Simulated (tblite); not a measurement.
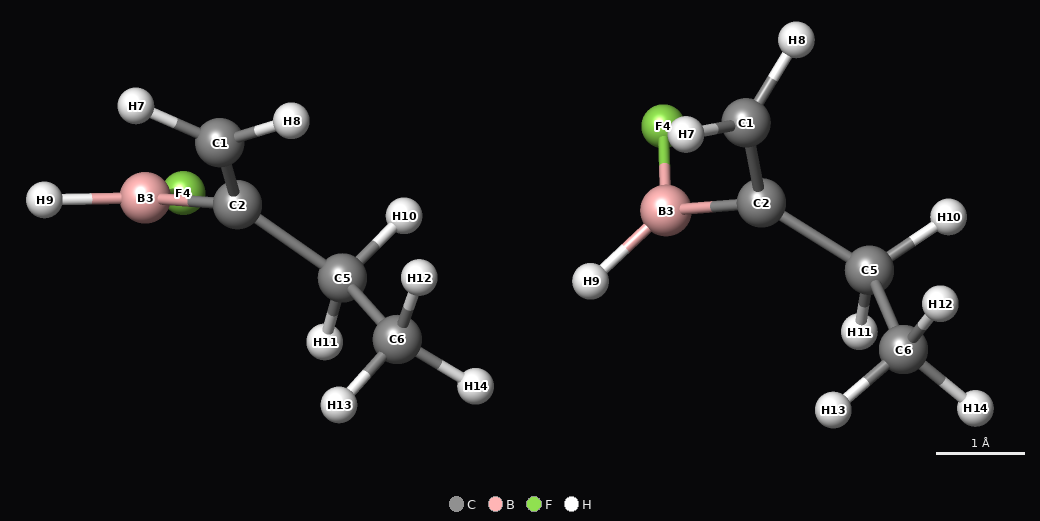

Two geometries of C₄H₈BF (charge +1, multiplicity 2), drawn at one scale. One is the start of a relaxation, the other its converged end. A ball-and-stick model, seen from a free direction.

Level of theory: GFN2-xTB geometry optimisation, gas phase in tblite. 

> Which of the two is the end point?

The left one is the relaxed one. After 126 geometry steps the energy has fallen by 167.1 kJ/mol. The atom that moves furthest after the best rigid fit is H8 (1.19 Å). By element the largest moves are H 1.19 Å, F 0.90 Å, C 0.26 Å, B 0.15 Å. Near-neighbour distances that change, for instance: B3–F4 1.462 → 1.284 Å, C1–C2 1.432 → 1.332 Å, C2–B3 1.547 → 1.600 Å, C6–H14 1.136 → 1.089 Å. Bond angles that change, for instance: C2–C5–H10 114.8° → 104.0°, B3–C2–C5 119.2° → 113.2°, C1–C2–C5 121.3° → 126.6°. Groups turn about C1–C2 by about 55°, C2–B3 by about 55°. Cost: 0.58 s on 1 thread of Arm Neoverse V1, with other jobs on the host.
